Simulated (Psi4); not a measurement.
# Run report: CH5AlO2, energy and gradient calculation (part 1 of 2)

- system: CH5AlO2, multiplicity 3, SMILES C[Al](O)O
- method: PBE/def2-SVP, UKS (Psi4 1.11)

The geometry is that of the parent species in another charge or spin state. The geometry comes from this level: PBE0-D4/def2-TZVP.

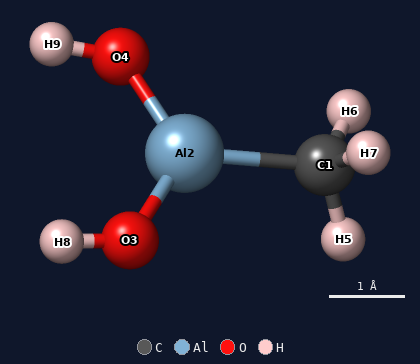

Fig. 1: The structure as given in the input (ball-and-stick view, seen at a tilt; atoms are numbered from 1 in the order of the input). Sticks mark near contacts. Bond lengths as drawn: Al–C 1.93 Å, Al–O 1.70 Å, C–H 1.09 Å and H–O 0.95 Å.

Input file (ch5alo2.json)
```
{
  "schema_name": "qcschema_input",
  "schema_version": 1,
  "molecule": {
    "schema_name": "qcschema_molecule",
    "schema_version": 2,
    "symbols": ["C", "Al", "O", "O", "H", "H", "H", "H", "H"],
    "geometry": [-0.04745102, 2.09725585, -1.95414689, -0.00243775, -0.57241694, 0.53976247, 1.8098663, -3.16126614, -0.01269896, -1.76451287, -0.24859347, 3.20146062, -0.42891114, 1.3461464, -3.8404904, -1.4752147, 3.52152353, -1.51884848, 1.78737856, 3.04472673, -2.04978593, 1.98105659, -4.57752139, 1.09097669, -1.85975507, -1.44989237, 4.54377088],
    "molecular_charge": 0,
    "molecular_multiplicity": 3,
    "fix_symmetry": "c1",
    "fix_com": true,
    "fix_orientation": true
  },
  "driver": "gradient",
  "model": {
    "method": "pbe",
    "basis": "def2-SVP"
  },
  "keywords": {
    "reference": "uks",
    "puream": true,
    "e_convergence": 1e-09,
    "d_convergence": 1e-06,
    "scf_type": "pk",
    "dft_radial_points": 99,
    "dft_spherical_points": 590,
    "maxiter": 150,
    "level_shift": 0.3,
    "level_shift_cutoff": 1e-09,
    "scf_properties": ["MULLIKEN_CHARGES", "LOWDIN_CHARGES", "WIBERG_LOWDIN_INDICES"]
  }
}
```

Hardware: 1 thread of Intel Xeon (Granite Rapids), 32 GiB of memory available, shared host.

Launched with:
```bash
psi4 --qcschema ch5alo2.json -n 1 --memory 2200MB
```

What the program printed
```
Psi4 1.11 release

gradient() will perform analytic gradient computation.

   => Loading Basis Set <=

    Name: DEF2-SVP
    Role: ORBITAL
    Keyword: BASIS

         ---------------------------------------------------------
                                   SCF
                              UKS Reference
                        1 Threads,   2098 MiB Core
         ---------------------------------------------------------

  ==> Geometry <==

    Molecular point group: c1
    Full point group: C1

    Geometry (in Bohr), charge = 0, multiplicity = 3:

       Center              X                  Y                   Z               Mass
    ------------   -----------------  -----------------  -----------------  -----------------
         C           -0.047451020000     2.097255850000    -1.954146890000    12.000000000000
         AL          -0.002437750000    -0.572416940000     0.539762470000    26.981538530000
         O            1.809866300000    -3.161266140000    -0.012698960000    15.994914619570
         O           -1.764512870000    -0.248593470000     3.201460620000    15.994914619570
         H           -0.428911140000     1.346146400000    -3.840490400000     1.007825032230
         H           -1.475214700000     3.521523530000    -1.518848480000     1.007825032230
         H            1.787378560000     3.044726730000    -2.049785930000     1.007825032230
         H            1.981056590000    -4.577521390000     1.090976690000     1.007825032230
         H           -1.859755070000    -1.449892370000     4.543770880000     1.007825032230

  Running in c1 symmetry.

  Rotational constants: A =      0.21331  B =      0.16314  C =      0.09404 [cm^-1]
  Rotational constants: A =   6394.97239  B =   4890.76223  C =   2819.32040 [MHz]
  Nuclear repulsion =  158.332931051977283

  Charge       = 0
  Multiplicity = 3
  Electrons    = 40
  Nalpha       = 21
  Nbeta        = 19

  ==> Algorithm <==

  SCF Algorithm Type is PK.
  DIIS enabled.
  MOM disabled.
  Fractional occupation disabled.
  Guess Type is SAD.
  Energy threshold   = 1.00e-09
  Density threshold  = 1.00e-06
  Integral threshold = 1.00e-12

  ==> Primary Basis <==

  Basis Set: DEF2-SVP
    Blend: DEF2-SVP
    Number of shells: 41
    Number of basis functions: 85
    Number of Cartesian functions: 89
    Spherical Harmonics?: true
    Max angular momentum: 2

  ==> DFT Potential <==

   => LibXC <=

    Version 7.1.2

   => Composite Functional: PBE <=

    PBE GGA Exchange-Correlation Functional

    Deriv               =              1
    GGA                 =           TRUE
    Meta                =          FALSE

    Exchange Hybrid     =          FALSE
    MP2 Hybrid          =          FALSE

   => Exchange Functionals <=

    1.0000     XC_GGA_X_PBE

   => Correlation Functionals <=

    1.0000     XC_GGA_C_PBE

   => LibXC Density Thresholds  <==

    XC_GGA_C_PBE:  1.00E-12
    XC_GGA_X_PBE:  1.00E-15

   => Molecular Quadrature <=

    Radial Scheme          =       TREUTLER
    Pruning Scheme         =           NONE
    Nuclear Scheme         =       TREUTLER

    Blocking Scheme        =         OCTREE
    BS radius alpha        =              1
    Pruning alpha          =              1
    Radial Points          =             99
    Spherical Points       =            590
    Total Points           =         500649
    Total Blocks           =           3573
    Max Points             =            256
    Max Functions          =             84
    Weights Tolerance      =       1.00E-15

  ==> Integral Setup <==

  Using in-core PK algorithm.
   Calculation information:
      Number of atoms:                   9
      Number of AO shells:              41
      Number of primitives:             79
      Number of atomic orbitals:        89
      Number of basis functions:        85

      Integral cutoff                 1.00e-12
      Number of threads:                 1

  Performing in-core PK
  Using 13362680 doubles for integral storage.
  We computed 332877 shell quartets total.
  Whereas there are 371091 unique shell quartets.

  ==> DiskJK: Disk-Based J/K Matrices <==

    J tasked:                  Yes
    K tasked:                   No
    wK tasked:                  No
    Memory [MiB]:              693
    Schwarz Cutoff:          1E-12

  Cached 100.0% of DFT collocation blocks in 0.859 [GiB].

  Minimum eigenvalue in the overlap matrix is 1.3560590573E-02.
  Reciprocal condition number of the overlap matrix is 2.5689550693E-03.
    Using symmetric orthogonalization.

  ==> Pre-Iterations <==

  SCF Guess: Superposition of Atomic Densities via on-the-fly atomic UHF (no occupation information).

   -------------------------
    Irrep   Nso     Nmo
   -------------------------
     A         85      85
   -------------------------
    Total      85      85
   -------------------------

  ==> Iterations <==

                        Total Energy        Delta E     RMS |[F,P]|

   @UKS iter SAD:  -432.73321074742296   -4.32733e+02   0.00000e+00
   @UKS iter   1:  -432.66681246643606    6.63983e-02   1.32270e-02 ADIIS/DIIS/SHIFT
   @UKS iter   2:  -432.86897749618390   -2.02165e-01   1.14607e-02 ADIIS/DIIS/SHIFT
   @UKS iter   3:  -433.24566573228708   -3.76688e-01   3.30075e-03 ADIIS/DIIS/SHIFT
   @UKS iter   4:  -433.28680570643280   -4.11400e-02   9.14170e-04 ADIIS/DIIS/SHIFT
   @UKS iter   5:  -433.29016678991417   -3.36108e-03   2.23045e-04 ADIIS/DIIS/SHIFT
   @UKS iter   6:  -433.29052283994446   -3.56050e-04   7.58917e-05 DIIS/SHIFT
   @UKS iter   7:  -433.29060044527176   -7.76053e-05   4.06626e-05 DIIS/SHIFT
   @UKS iter   8:  -433.29062884543669   -2.84002e-05   3.77038e-05 DIIS/SHIFT
   @UKS iter   9:  -433.29064486661616   -1.60212e-05   1.99563e-05 DIIS/SHIFT
[... 130 lines of further cycles ...]
   @UKS iter 140:  -433.29745179119953    3.45909e-09   2.02391e-06 DIIS/SHIFT
   @UKS iter 141:  -433.29745178382558    7.37396e-09   2.47969e-06 DIIS/SHIFT
   @UKS iter 142:  -433.29745177997791    3.84767e-09   2.65120e-06 DIIS/SHIFT
   @UKS iter 143:  -433.29745179239865   -1.24207e-08   1.99690e-06 DIIS/SHIFT
   @UKS iter 144:  -433.29745180976659   -1.73679e-08   8.01164e-07 DIIS/SHIFT
   @UKS iter 145:  -433.29745181289223   -3.12565e-09   7.95402e-07 DIIS/SHIFT
   @UKS iter 146:  -433.29745181518928   -2.29704e-09   7.61243e-07 DIIS/SHIFT
   @UKS iter 147:  -433.29745181903508   -3.84580e-09   3.73820e-07 DIIS/SHIFT
   @UKS iter 148:  -433.29745182056377   -1.52869e-09   2.55727e-07 DIIS/SHIFT
   @UKS iter 149:  -433.29745182028802    2.75747e-10   5.80965e-07 DIIS/SHIFT
  Energy and wave function converged.

  ==> Post-Iterations <==

   Electrons on quadrature grid:
      Nalpha   =   21.0000002143 ; deviation = 2.143e-07
      Nbeta    =   18.9999998317 ; deviation = -1.683e-07
      Ntotal   =   40.0000000460 ; deviation = 4.605e-08

   @Spin Contamination Metric:   1.463403339E-03
   @S^2 Expected:                2.000000000E+00
   @S^2 Observed:                2.001463403E+00
   @S   Expected:                1.000000000E+00
   @S   Observed:                1.000000000E+00

    Orbital Energies [Eh]
    ---------------------

    Alpha Occupied:

       1A    -55.392566     2A    -18.791638     3A    -18.791256
       4A     -9.897322     5A     -3.945638     6A     -2.553529
       7A     -2.551457     8A     -2.549193     9A     -0.921822
      10A     -0.913829    11A     -0.635491    12A     -0.493717
      13A     -0.475680    14A     -0.372518    15A     -0.371186
      16A     -0.345951    17A     -0.337492    18A     -0.322259
      19A     -0.308350    20A     -0.305568    21A     -0.058308

    Alpha Virtual:

      22A      0.257488    23A      0.327200    24A      0.330113
      25A      0.371488    26A      0.394338    27A      0.397373
      28A      0.410824    29A      0.431211    30A      0.468730
      31A      0.576235    32A      0.623615    33A      0.642364
      34A      0.644664    35A      0.722814    36A      0.739179
      37A      0.798382    38A      0.843049    39A      0.869837
      40A      0.884740    41A      0.885439    42A      0.921264
      43A      0.921556    44A      0.930660    45A      1.042535
      46A      1.063963    47A      1.117349    48A      1.164894
      49A      1.214611    50A      1.233208    51A      1.265354
      52A      1.341769    53A      1.400321    54A      1.415658
      55A      1.460162    56A      1.579477    57A      1.592821
      58A      1.681527    59A      1.718924    60A      1.758205
      61A      1.948191    62A      1.977076    63A      1.979098
      64A      1.987955    65A      2.072368    66A      2.153022
      67A      2.180971    68A      2.439988    69A      2.445553
      70A      2.456935    71A      2.625756    72A      2.641650
      73A      2.842984    74A      2.852692    75A      2.889078
      76A      2.957812    77A      3.023363    78A      3.118411
      79A      3.119487    80A      3.122811    81A      3.135543
      82A      3.293901    83A      3.343558    84A      3.854396
      85A      3.881337

    Beta Occupied:

       1A    -55.391770     2A    -18.782196     3A    -18.781799
       4A     -9.892106     5A     -3.944229     6A     -2.551704
       7A     -2.550483     8A     -2.547451     9A     -0.901000
      10A     -0.892917    11A     -0.624666    12A     -0.482423
      13A     -0.464635    14A     -0.366460    15A     -0.366219
      16A     -0.332884    17A     -0.299049    18A     -0.293079
      19A     -0.282530

    Beta Virtual:

      20A      0.018279    21A      0.270301    22A      0.295255
      23A      0.342257    24A      0.343584    25A      0.388700
      26A      0.402087    27A      0.406454    28A      0.423310
      29A      0.452841    30A      0.484181    31A      0.600481
      32A      0.634563    33A      0.656556    34A      0.661430
      35A      0.736921    36A      0.764934    37A      0.803670
      38A      0.856357    39A      0.884838    40A      0.895792
      41A      0.904487    42A      0.928617    43A      0.931755
      44A      0.948588    45A      1.053409    46A      1.074451
      47A      1.127205    48A      1.196198    49A      1.228600
      50A      1.265809    51A      1.278311    52A      1.351568
      53A      1.414216    54A      1.427702    55A      1.468143
      56A      1.597958    57A      1.602652    58A      1.695089
      59A      1.732184    60A      1.759711    61A      1.958868
      62A      1.980340    63A      1.985628    64A      1.996313
      65A      2.083645    66A      2.164284    67A      2.191963
      68A      2.454690    69A      2.459238    70A      2.472379
      71A      2.636721    72A      2.652658    73A      2.872008
      74A      2.882148    75A      2.897016    76A      2.980917
      77A      3.050214    78A      3.128024    79A      3.130996
      80A      3.145474    81A      3.162940    82A      3.304805
      83A      3.357689    84A      3.868700    85A      3.894602

    Final Occupation by Irrep:
              A
    DOCC [    19 ]
    SOCC [     2 ]
    NA   [    21 ]
    NB   [    19 ]

  @UKS Final Energy:  -433.29745182028802

   => Energetics <=

    Nuclear Repulsion Energy =            158.3329310519772832
    One-Electron Energy =                -912.7463232955457215
    Two-Electron Energy =                 363.8559011118767330
    DFT Exchange-Correlation Energy =     -42.7399606885963266
    Empirical Dispersion Energy =           0.0000000000000000
    VV10 Nonlocal Energy =                  0.0000000000000000
    Total Energy =                       -433.2974518202880176

  UHF NO Occupations:
  HONO-2 :   19  A 1.9997634
  HONO-1 :   20  A 1.0000000
  HONO-0 :   21  A 1.0000000
  LUNO+0 :   22  A 0.0002366
  LUNO+1 :   23  A 0.0002049
  LUNO+2 :   24  A 0.0000695
  LUNO+3 :   25  A 0.0000602

Computation Completed

Properties will be evaluated at   0.000000,   0.000000,   0.000000 [a0]

Properties computed using the SCF density matrix

 Multipole Moments:

 ------------------------------------------------------------------------------------
     Multipole            Electronic (a.u.)      Nuclear  (a.u.)        Total (a.u.)
 ------------------------------------------------------------------------------------

 L = 1.  Multiply by 2.5417464519 to convert [e a0] to [Debye]
 Dipole X            :         -0.0222669            0.0509848            0.0287179
 Dipole Y            :         20.1288506          -20.2517791           -0.1229285
 Dipole Z            :        -18.8907679           19.0277468            0.1369790
 Magnitude           :                                                    0.1862777

 ------------------------------------------------------------------------------------
  Mulliken Charges: (a.u.)
   Center  Symbol    Alpha    Beta     Spin     Total
       1     C     3.22496  3.01058  0.21438 -0.23555
       2    AL     6.90908  5.98746  0.92162  0.10345
       3     O     4.26742  3.92298  0.34444 -0.19040
       4     O     4.26505  3.92276  0.34229 -0.18781
       5     H     0.47485  0.45680  0.01804  0.06835
       6     H     0.46484  0.45596  0.00888  0.07920
       7     H     0.48104  0.45567  0.02537  0.06329
       8     H     0.45569  0.39394  0.06175  0.15036
       9     H     0.45706  0.39383  0.06323  0.14911

   Total alpha = 21.00000, Total beta = 19.00000, Total charge = -0.00000
```

Timing: the Psi4 run behind this (9 atoms in its input) took 2.6 min of wall time on one thread of Intel Xeon 6975P-C (Granite Rapids). The machine was shared with other jobs, which can slow a run.
